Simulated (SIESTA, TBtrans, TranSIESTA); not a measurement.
# Green-function transport: Ga chain with one bond drawn out by 0.3 Å, first of a series, part 2 of 3

Aim: the trend of the conductance over a series that starts from Ga chain with one bond drawn out by 0.3 Å. The current runs along the third cell vector; the first and last atoms are layers of the leads.

SIESTA 5.4.2, TranSIESTA 5.4.2 and TBtrans 5.4.2; PBE, numerical atomic orbitals (DZP), PseudoDojo norm-conserving files converted to PSML; Green functions with half-infinite leads (the session's first sound run).

So far. Step 2 (The electrode): SIESTA lists orbital radii in bohr. The longest on the lead's atoms, 7.97 bohr, is 4.22 Å, so two such orbitals overlap up to 8.43 Å; the nearest atoms of layers two apart are 10.20 Å apart. The projectors of the pseudopotentials let the Hamiltonian reach a little farther than the overlap. Step 3 (The junction at zero bias, case stretch 0.3 Å): The open region is not held to a fixed charge; it ends 0.0036 electron under neutrality, which is small.

**4. Transmission at zero bias, case stretch 0.3 Å**

This step: PBE, numerical atomic orbitals (DZP), PseudoDojo norm-conserving files converted to PSML; open system by non-equilibrium Green functions (TBtrans 5.4.2).

T(E) comes from the Green function of the saved Hamiltonian with both leads attached, energy by energy.

TBT.fdf reads:

```
TS.Voltage 0 eV
%block TBT.k
  1 0 0 0.0
  0 1 0 0.0
  0 0 1 0.0
%endblock TBT.k
%block TBT.Contour.line
  from -2.0125 eV to 2.0125 eV
  delta 0.025 eV
  method mid-rule
%endblock TBT.Contour.line
TBT.T.Bulk true
TBT.DOS.Gf true
TBT.T.Eig 3
TBT.Elecs.Eta 0.0001 eV
TBT.DOS.A true
TBT.Current.Orb true
%include DEV.fdf
```

The run is started by

```
$ OMP_NUM_THREADS=1 mpirun -n 2 tbtrans TBT.fdf > s0.tbt0.out
```

Output:

```text
[set-up: chosen lines alone; mixer, timer, moment and ruler lines and repeats of a warning are left out throughout]
                           *  WELCOME TO TBtrans  *
reinit: Reading from file TBT.fdf
reinit: System Label: DEV
tbt: Number of transport k-points = 1
tbt: Electronic temperature (reference)             =  300.0000 K
tbt: No applied bias
tbt:           >> Electrodes <<
tbt: >> Left
tbt:   Chemical shift                               =    0.000000 eV
tbt:   Electronic temperature                       =  300.000000 K
tbt:   Electrode self-energy imaginary Eta          =  0.1000E-03 eV
tbt: >> Right
tbt:   Chemical shift                               =    0.000000 eV
tbt:   Electronic temperature                       =  300.000000 K
tbt:   Electrode self-energy imaginary Eta          =  0.1000E-03 eV
ts:              >> TBtrans contour <<
 Left principal cell is extending out with 64 elements:
    Atom 3 connects with atom 1
    Orbital 52 connects with orbital 16
    Hamiltonian value: |H(52,124)|@R=2 =  0.653E-10 eV
    Overlap          :  S(52,124)|@R=2 =   0.00
 Right principal cell is extending out with 64 elements:
    Atom 1 connects with atom 3
    Orbital 16 connects with orbital 52
    Hamiltonian value: |H(16,214)|@R=-2 =  0.653E-10 eV
    Overlap          :  S(16,214)|@R=-2 =   0.00
Region (4): [A]-device
  [ 4 -- 7 ]
  [ 1 -- 3 ]
  [ 4 -- 6 ]
  [ 8 -- 10 ]
  [ 5 -- 7 ]
Region (2): [TRI] device region
tbt: [memory] sum of electrode and sparse: 862.969 kB
tbt: Estimated file size of DEV.TBT.nc: 2.921 MB
[...]
Currents (ensure entire Fermi function window):
Left -> Right, V [V] / I [A]:  0.00000     V /  0.00000     A
Left -> Right, V [V] / P [W]:  0.00000     V /  0.00000     W
```

Wall time 2.3 s (2 MPI ranks of Arm Neoverse V1, shared host); peak memory 0.18 GiB.

Numbers from this step:

```
transmission at the Fermi level : 2.795
open channels of the lead       : 2.999
conductance                     : 2.793 G₀
thermopower                     : -0.4264 μV/K
```

One spin; set to 0 where a lead has no channel. Table of transmission by energy, zero at the Fermi level:

| energy (eV) | transmission |
| --- | --- |
| -2.000 | 0.938 |
| -1.500 | 0.971 |
| -1.000 | 0.937 |
| -0.500 | 0.946 |
| 0.000 | 2.80 |
| 0.500 | 2.79 |
| 1.000 | 2.77 |
| 1.500 | 2.78 |
| 2.000 | 2.78 |

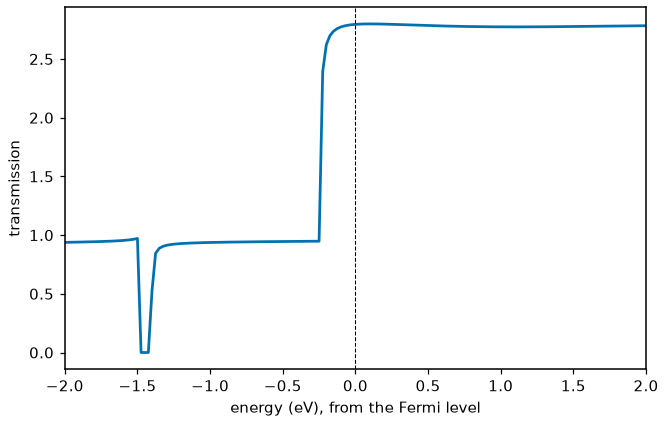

Transmission against energy.

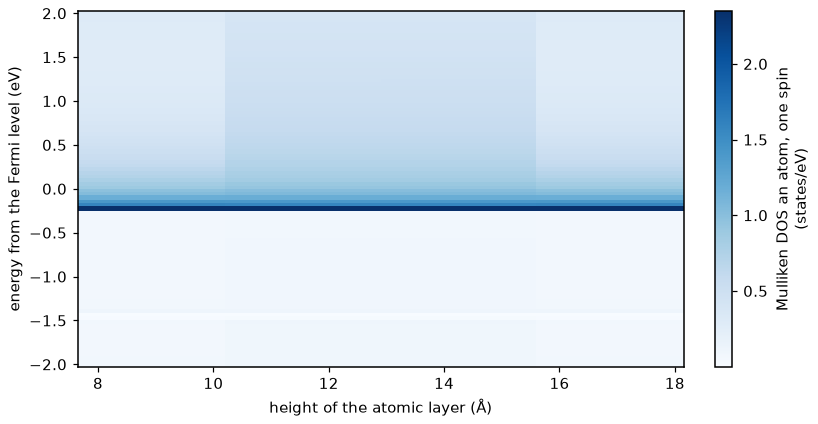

Mulliken DOS an atom, one spin over height of the atomic layer and energy from the Fermi level.

One spin. Table of open channels of the lead by energy, zero at the Fermi level:

```
energy (eV)  open channels of the lead
    -2.0000                      1.000
    -1.7500                      1.000
    -1.5000                      1.000
    -1.2500                      1.000
    -1.0000                      1.000
    -0.7500                      1.000
    -0.5000                      1.000
    -0.2500                      1.000
     0.0000                       3.00
     0.2500                       3.00
     0.5000                       3.00
     0.7500                       3.00
     1.0000                       3.00
     1.2500                       3.00
     1.5000                       3.00
     1.7500                       3.00
     2.0000                       3.00
```

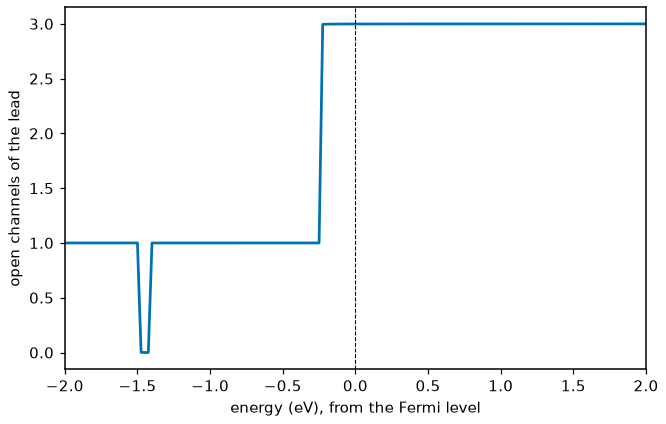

Open channels of the lead against energy.

The density of states, device has structure finer than the step of the table below, so its rows give means over 0.5 eV, whole bins alone (the curve runs from -2 to 2 eV). Peaks (eV: height): -0.23: 9.45.

One spin; device region. The density of states, device by energy, zero at the Fermi level; means over each step:

| energy (eV) | density of states, device (states/eV) |
| --- | --- |
| -1.5 | 0.299 |
| -1.0 | 0.315 |
| -0.5 | 0.309 |
| 0.0 | 4.27 |
| 0.5 | 2.26 |
| 1.0 | 1.71 |
| 1.5 | 1.49 |

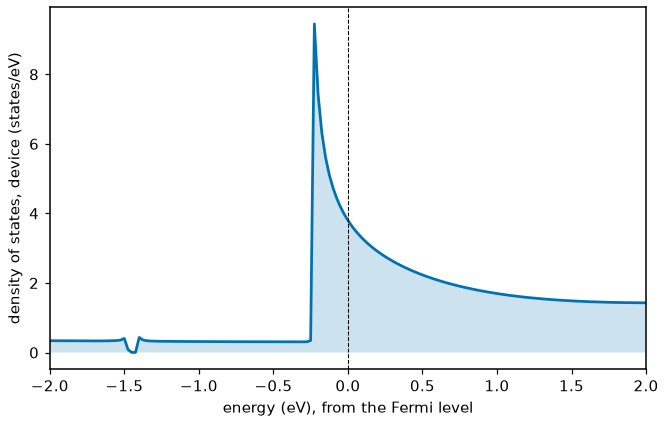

Density of states, device against energy.

Table of eigenchannel transmission by energy, zero at the Fermi level:

```
energy (eV)  channel 1  channel 2  channel 3
     -2.000      0.938    3.5e-11    1.0e-11
     -1.500      0.971    3.6e-11    9.8e-12
     -1.000      0.937    3.7e-11    8.6e-12
     -0.500      0.946    6.1e-11    6.1e-11
      0.000      0.950      0.923      0.923
      0.500      0.953      0.916      0.916
      1.000      0.956      0.909      0.909
      1.500      0.957      0.910      0.910
      2.000      0.959      0.912      0.912
```

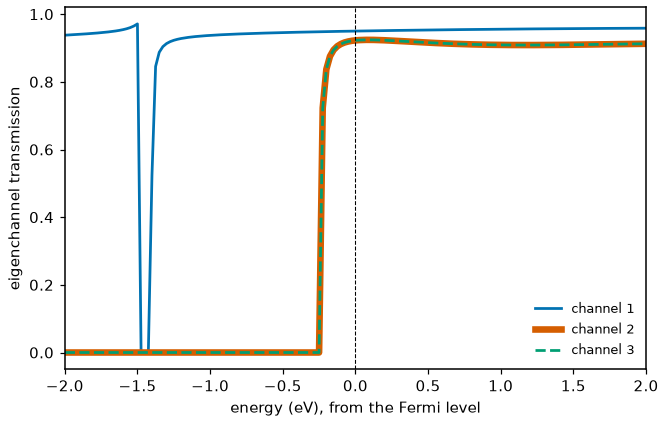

Eigenchannel transmission against energy.

The conductance is 2.79 G0. The largest eigenchannels at the Fermi level pass 0.95, 0.92 and 0.92. By hand: With G0 = 2e²/h = 77.48 µS, G = 2.79 × 77.48 µS = 216 µS, a resistance of 4.62 kΩ. The shot noise follows from the channels: F = ΣT(1 − T)/ΣT = 0.190 / 2.80 = 0.068.

**5. The junction at zero bias, case stretch 0.7 Å**

This step: PBE, numerical atomic orbitals (DZP), PseudoDojo norm-conserving files converted to PSML; open system by non-equilibrium Green functions (TranSIESTA 5.4.2).

Changed here: stretch 0.7 Å.

DEV.fdf reads:

```
SystemLabel DEV
NumberOfAtoms 10
NumberOfSpecies 1
%block ChemicalSpeciesLabel
  1 31 Ga
%endblock ChemicalSpeciesLabel
LatticeConstant 1.0 Ang
%block LatticeVectors
  9.000000 0.000000 0.000000
  0.000000 9.000000 0.000000
  0.000000 0.000000 26.200000
%endblock LatticeVectors
AtomicCoordinatesFormat Ang
%block AtomicCoordinatesAndAtomicSpecies
  4.500000 4.500000 1.275000 1
  4.500000 4.500000 3.825000 1
  4.500000 4.500000 6.375000 1
  4.500000 4.500000 8.925000 1
  4.500000 4.500000 11.475000 1
  4.500000 4.500000 14.725000 1
  4.500000 4.500000 17.275000 1
  4.500000 4.500000 19.825000 1
  4.500000 4.500000 22.375000 1
  4.500000 4.500000 24.925000 1
%endblock AtomicCoordinatesAndAtomicSpecies
XC.Functional GGA
XC.Authors PBE
PAO.BasisSize DZP
PAO.EnergyShift 0.01 Ry
PAO.SplitNorm 0.15
Mesh.Cutoff 250 Ry
ElectronicTemperature 300 K
Spin non-polarized
MaxSCFIterations 200
SCF.MustConverge true
SCF.DM.Tolerance 0.002
SCF.H.Tolerance 0.03 eV
TS.SCF.DM.Tolerance 0.0001
TS.SCF.H.Tolerance 2.205e-04 Ry
SCF.Mixer.Method Pulay
SCF.Mixer.Weight 0.1
SCF.Mixer.History 10
WriteMullikenPop 1
%block kgrid.MonkhorstPack
  1 0 0 0.0
  0 1 0 0.0
  0 0 6 0.0
%endblock kgrid.MonkhorstPack
%block TS.Elecs
  Left
  Right
%endblock TS.Elecs
%block TS.Elec.Left
  HS ELEC.TSHS
  chemical-potential Left
  semi-inf-direction -A3
  electrode-position 1
  bulk true
  Eta 0.0001 eV
  Out-of-core true
  tbt.Out-of-core false
%endblock TS.Elec.Left
%block TS.Elec.Right
  HS ELEC.TSHS
  chemical-potential Right
  semi-inf-direction +A3
  electrode-position end -1
  bulk true
  Eta 0.0001 eV
  Out-of-core true
  tbt.Out-of-core false
%endblock TS.Elec.Right
%block TS.ChemPots
  Left
  Right
%endblock TS.ChemPots
%block TS.ChemPot.Left
  mu V/2
  contour.eq
    begin
      C-Left
      T-Left
    end
%endblock TS.ChemPot.Left
%block TS.Contour.C-Left
  part circle
  from -40.0 eV + V/2 to -10 kT + V/2
  points 25
  method g-legendre
%endblock TS.Contour.C-Left
%block TS.Contour.T-Left
  part tail
  from prev to inf
  points 10
  method g-fermi
%endblock TS.Contour.T-Left
%block TS.ChemPot.Right
  mu -V/2
  contour.eq
    begin
      C-Right
      T-Right
    end
%endblock TS.ChemPot.Right
%block TS.Contour.C-Right
  part circle
  from -40.0 eV - V/2 to -10 kT - V/2
  points 25
  method g-legendre
%endblock TS.Contour.C-Right
%block TS.Contour.T-Right
  part tail
  from prev to inf
  points 10
  method g-fermi
%endblock TS.Contour.T-Right
TS.Elecs.Neglect.Principal true
TS.Contours.Eq.Pole 2.5 eV
%block TS.Contours.nEq
  neq
%endblock TS.Contours.nEq
%block TS.Contour.nEq.neq
  part line
  from -|V|/2 - 5 kT to |V|/2 + 5 kT
  delta 0.02 eV
  method mid-rule
%endblock TS.Contour.nEq.neq
SaveElectrostaticPotential true
DM.UseSaveDM true
SolutionMethod transiesta
TS.Voltage 0 eV
TS.SCF.dQ.Converge false
TS.Contours.nEq.Eta 0.005 eV
```

The run is started by

```
$ OMP_NUM_THREADS=1 mpirun -n 2 siesta DEV.fdf > s1.scf0.out
```

Output:

```text
[...]
initatomlists: Number of atoms, orbitals, and projectors:     10   180   180
siesta: k-grid: Number of k-points = 4
ts: Voltage                                         =    0.0000 Volts
Attempting to read DM, EDM from TSDE file... Failed...
Attempting to read DM from file... Failed...
InitMesh: MESH = 90 x 90 x 250 = 2025000
[...]
iscf     Eharris(eV)        E_KS(eV)     FreeEng(eV)     dDmax    Ef(eV) dHmax(eV)
[...]
ts-scf:   10   -24789.899944   -24789.858961   -24789.858961  0.000868 -3.715419  0.034912
[...]
ts-q:    51.119    38.187     0.835    38.187     0.835 -0.985E-02
ts-scf:   13   -24789.832029   -24789.832352   -24789.832352  0.000048 -3.715419  0.001295
[...]
SCF Convergence by DM+H criterion
max |DM_out - DM_in|         :     0.0000484360
max |H_out - H_in|      (eV) :     0.0012945545
     Q(TS) - Q(dev)          :    -0.0098484828
SCF cycle converged after 13 iterations
Total charge                  [Q]  :    129.99015
Excess charge                [dQ]  : -9.84848E-03
siesta:         Total =  -20782.983314
siesta:         Fermi =      -3.715419
dhscf: Vacuum level (max, mean) =    0.011574   -0.074026 eV
Job completed
```

Elapsed: 40 s, on 2 MPI ranks; peak memory 0.71 GiB.

The open region is not held to a fixed charge; it ends 0.0098 electron under neutrality, which is small.

**6. T(E) at 0 V, case stretch 0.7 Å**

This step: PBE, numerical atomic orbitals (DZP), PseudoDojo norm-conserving files converted to PSML; open system by non-equilibrium Green functions (TBtrans 5.4.2).

TBT.fdf is that of step 4.

The run is started by

```
$ OMP_NUM_THREADS=1 mpirun -n 2 tbtrans TBT.fdf > s1.tbt0.out
```

Output:

```text
[set-up: chosen lines alone; mixer, timer, moment and ruler lines and repeats of a warning are left out throughout]
                           *  WELCOME TO TBtrans  *
reinit: Reading from file TBT.fdf
reinit: System Label: DEV
tbt: Number of transport k-points = 1
tbt: Electronic temperature (reference)             =  300.0000 K
tbt: No applied bias
tbt:           >> Electrodes <<
tbt: >> Left
tbt:   Chemical shift                               =    0.000000 eV
tbt:   Electronic temperature                       =  300.000000 K
[...]
Overlap          :  S(52,124)|@R=2 =   0.00
 Right principal cell is extending out with 64 elements:
    Atom 1 connects with atom 3
    Orbital 16 connects with orbital 52
    Hamiltonian value: |H(16,214)|@R=-2 =  0.653E-10 eV
    Overlap          :  S(16,214)|@R=-2 =   0.00
Region (4): [A]-device
  [ 4 -- 7 ]
  [ 1 -- 3 ]
  [ 4 -- 6 ]
  [ 8 -- 10 ]
  [ 5 -- 7 ]
Region (2): [TRI] device region
tbt: [memory] sum of electrode and sparse: 859.688 kB
tbt: Estimated file size of DEV.TBT.nc: 2.897 MB
[...]
Currents (ensure entire Fermi function window):
Left -> Right, V [V] / I [A]:  0.00000     V /  0.00000     A
Left -> Right, V [V] / P [W]:  0.00000     V /  0.00000     W
```

Wall time 2.3 s (2 MPI ranks); peak memory 0.18 GiB.

One spin; set to 0 where a lead has no channel. Table of transmission by energy, zero at the Fermi level:

```
energy (eV)  transmission
    -2.0000         0.689
    -1.7500         0.717
    -1.5000         0.787
    -1.2500         0.666
    -1.0000         0.711
    -0.7500         0.730
    -0.5000         0.744
    -0.2500         0.755
     0.0000          2.05
     0.0750          2.06
     0.2500          2.04
     0.5000          2.00
     0.7500          1.99
     1.0000          1.98
     1.2500          1.99
     1.5000          2.01
     1.7500          2.03
     2.0000          2.06
```

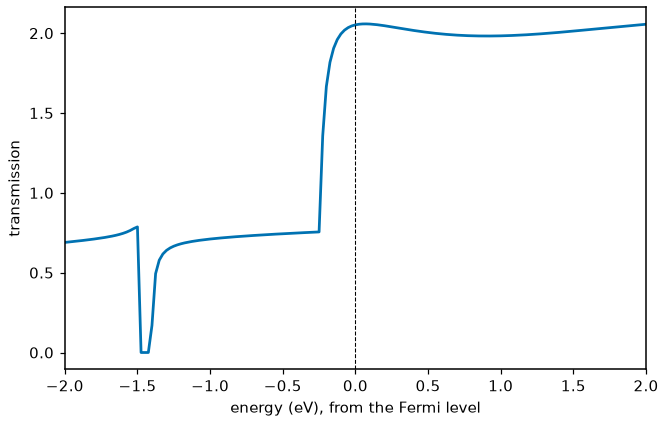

Transmission, plotted against energy.

The conductance is 2.05 G0, 27 % under that of the case stretch 0.3 Å. The largest eigenchannels at the Fermi level pass 0.76, 0.64 and 0.64.

**7. Self-consistent junction, 0 V, case stretch 1.2 Å**

This step: PBE, numerical atomic orbitals (DZP), PseudoDojo norm-conserving files converted to PSML; open system by non-equilibrium Green functions (TranSIESTA 5.4.2).

Changed here: stretch 1.2 Å.

DEV.fdf: that of step 5 with these lines changed.

```diff
@@ -10,3 +10,3 @@
   0.000000 9.000000 0.000000
-  0.000000 0.000000 26.200000
+  0.000000 0.000000 26.700000
 %endblock LatticeVectors
@@ -19,7 +19,7 @@
   4.500000 4.500000 11.475000 1
-  4.500000 4.500000 14.725000 1
-  4.500000 4.500000 17.275000 1
-  4.500000 4.500000 19.825000 1
-  4.500000 4.500000 22.375000 1
-  4.500000 4.500000 24.925000 1
+  4.500000 4.500000 15.225000 1
+  4.500000 4.500000 17.775000 1
+  4.500000 4.500000 20.325000 1
+  4.500000 4.500000 22.875000 1
+  4.500000 4.500000 25.425000 1
 %endblock AtomicCoordinatesAndAtomicSpecies
```

The run is started by

```
$ OMP_NUM_THREADS=1 mpirun -n 2 siesta DEV.fdf > s2.scf0.out
```

Output:

```text
[...]
initatomlists: Number of atoms, orbitals, and projectors:     10   180   180
siesta: k-grid: Number of k-points = 4
ts: Voltage                                         =    0.0000 Volts
Attempting to read DM, EDM from TSDE file... Failed...
Attempting to read DM from file... Failed...
InitMesh: MESH = 90 x 90 x 256 = 2073600
[...]
iscf     Eharris(eV)        E_KS(eV)     FreeEng(eV)     dDmax    Ef(eV) dHmax(eV)
[...]
ts-scf:   10   -24789.417164   -24789.358415   -24789.358415  0.003067 -3.716010  0.006682
[...]
ts-q:    51.107    38.202     0.818    38.203     0.818 -0.230E-01
ts-scf:   13   -24789.363086   -24789.364319   -24789.364319  0.000031 -3.716010  0.001352
[...]
SCF Convergence by DM+H criterion
max |DM_out - DM_in|         :     0.0000312671
max |H_out - H_in|      (eV) :     0.0013517013
     Q(TS) - Q(dev)          :    -0.0230225818
SCF cycle converged after 13 iterations
Total charge                  [Q]  :    129.97698
Excess charge                [dQ]  : -2.30226E-02
siesta:         Total =  -20782.641715
siesta:         Fermi =      -3.716010
dhscf: Vacuum level (max, mean) =    0.024900   -0.094477 eV
Job completed
```

Wall time 37 s (2 MPI ranks); peak memory 0.68 GiB.

The open region is not held to a fixed charge; it ends 0.023 electron under neutrality, which is small.

**8. Transmission at zero bias, case stretch 1.2 Å**

This step: PBE, numerical atomic orbitals (DZP), PseudoDojo norm-conserving files converted to PSML; open system by non-equilibrium Green functions (TBtrans 5.4.2).

TBT.fdf is that of step 6.

The run is started by

```
$ OMP_NUM_THREADS=1 mpirun -n 2 tbtrans TBT.fdf > s2.tbt0.out
```

Output:

```text
[set-up: chosen lines alone; mixer, timer, moment and ruler lines and repeats of a warning are left out throughout]
                           *  WELCOME TO TBtrans  *
reinit: Reading from file TBT.fdf
reinit: System Label: DEV
tbt: Number of transport k-points = 1
tbt: Electronic temperature (reference)             =  300.0000 K
tbt: No applied bias
tbt:           >> Electrodes <<
tbt: >> Left
tbt:   Chemical shift                               =    0.000000 eV
tbt:   Electronic temperature                       =  300.000000 K
[...]
Overlap          :  S(52,124)|@R=2 =   0.00
 Right principal cell is extending out with 64 elements:
    Atom 1 connects with atom 3
    Orbital 16 connects with orbital 52
    Hamiltonian value: |H(16,214)|@R=-2 =  0.653E-10 eV
    Overlap          :  S(16,214)|@R=-2 =   0.00
Region (4): [A]-device
  [ 4 -- 7 ]
  [ 1 -- 3 ]
  [ 4 -- 6 ]
  [ 8 -- 10 ]
  [ 5 -- 7 ]
Region (3): [TRI] device region
tbt: [memory] sum of electrode and sparse: 842.523 kB
tbt: Estimated file size of DEV.TBT.nc: 2.688 MB
[...]
Currents (ensure entire Fermi function window):
Left -> Right, V [V] / I [A]:  0.00000     V /  0.00000     A
Left -> Right, V [V] / P [W]:  0.00000     V /  0.00000     W
```

Run time: 2.3 s. Hardware: 2 MPI ranks; peak memory 0.19 GiB.

One spin; set to 0 where a lead has no channel. Transmission against energy, zero at the Fermi level:

```
energy (eV)  transmission
    -2.0000         0.328
    -1.7500         0.360
    -1.5000         0.404
    -1.2500         0.335
    -1.0000         0.383
    -0.7500         0.409
    -0.5000         0.431
    -0.2500         0.452
     0.0000          1.03
     0.2500          1.02
     0.5000          1.01
     0.7500          1.01
     1.0000          1.02
     1.2500          1.05
     1.5000          1.08
     1.7500          1.12
     2.0000          1.16
```

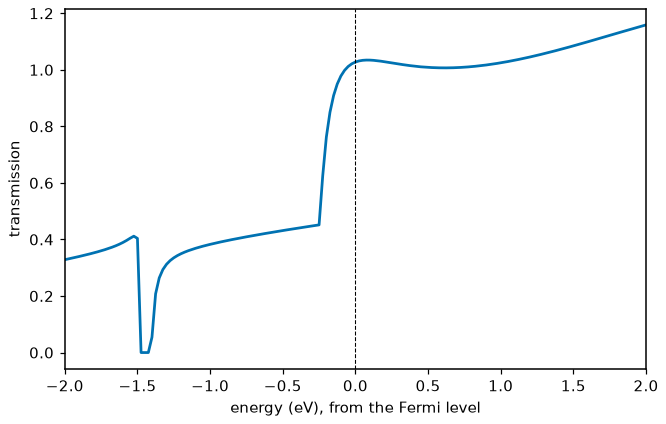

Transmission against energy.

The conductance is 1.02 G0, 0.37 times that of the case stretch 0.3 Å. The largest eigenchannels at the Fermi level pass 0.47, 0.28 and 0.28.

**9. The junction at zero bias, case stretch 1.8 Å**

This step: PBE, numerical atomic orbitals (DZP), PseudoDojo norm-conserving files converted to PSML; open system by non-equilibrium Green functions (TranSIESTA 5.4.2).

Changed here: stretch 1.8 Å.

DEV.fdf: that of step 7 with these lines changed.

```diff
@@ -10,3 +10,3 @@
   0.000000 9.000000 0.000000
-  0.000000 0.000000 26.700000
+  0.000000 0.000000 27.300000
 %endblock LatticeVectors
@@ -19,7 +19,7 @@
   4.500000 4.500000 11.475000 1
-  4.500000 4.500000 15.225000 1
-  4.500000 4.500000 17.775000 1
-  4.500000 4.500000 20.325000 1
-  4.500000 4.500000 22.875000 1
-  4.500000 4.500000 25.425000 1
+  4.500000 4.500000 15.825000 1
+  4.500000 4.500000 18.375000 1
+  4.500000 4.500000 20.925000 1
+  4.500000 4.500000 23.475000 1
+  4.500000 4.500000 26.025000 1
 %endblock AtomicCoordinatesAndAtomicSpecies
```

The run is started by

```
$ OMP_NUM_THREADS=1 mpirun -n 2 siesta DEV.fdf > s3.scf0.out
```

Output:

```text
[...]
initatomlists: Number of atoms, orbitals, and projectors:     10   180   180
siesta: k-grid: Number of k-points = 4
ts: Voltage                                         =    0.0000 Volts
Attempting to read DM, EDM from TSDE file... Failed...
Attempting to read DM from file... Failed...
InitMesh: MESH = 90 x 90 x 270 = 2187000
[...]
iscf     Eharris(eV)        E_KS(eV)     FreeEng(eV)     dDmax    Ef(eV) dHmax(eV)
[...]
ts-scf:   10   -24788.615391   -24788.568277   -24788.568277  0.001128 -3.714468  0.045606
[...]
ts-q:    51.089    38.205     0.819    38.205     0.819 -0.243E-01
ts-scf:   13   -24788.571381   -24788.571147   -24788.571147  0.000009 -3.714468  0.000673
[...]
SCF Convergence by DM+H criterion
max |DM_out - DM_in|         :     0.0000094035
max |H_out - H_in|      (eV) :     0.0006728687
     Q(TS) - Q(dev)          :    -0.0242557286
SCF cycle converged after 13 iterations
Total charge                  [Q]  :    129.97574
Excess charge                [dQ]  : -2.42557E-02
siesta:         Total =  -20782.404442
siesta:         Fermi =      -3.714468
dhscf: Vacuum level (max, mean) =    0.032019   -0.112579 eV
Job completed
```

Elapsed: 46 s, on 2 MPI ranks; peak memory 0.72 GiB.

The open region is not held to a fixed charge; it ends 0.024 electron under neutrality, which is small.

[end of part 2 of 3]

[Logs are printed without paths, hosts, clocks, repeated set-up lines and the standing remarks that a program may print on its own settings, such as how far it seeks lower states.]

[Hosts, paths, dates, database ids (printed as entryN), source tags and the programs' standing remarks are cut or masked in the printed files.]

[The hand estimate by Mott's formula is printed only where it lies within 25 % of the full integral.]
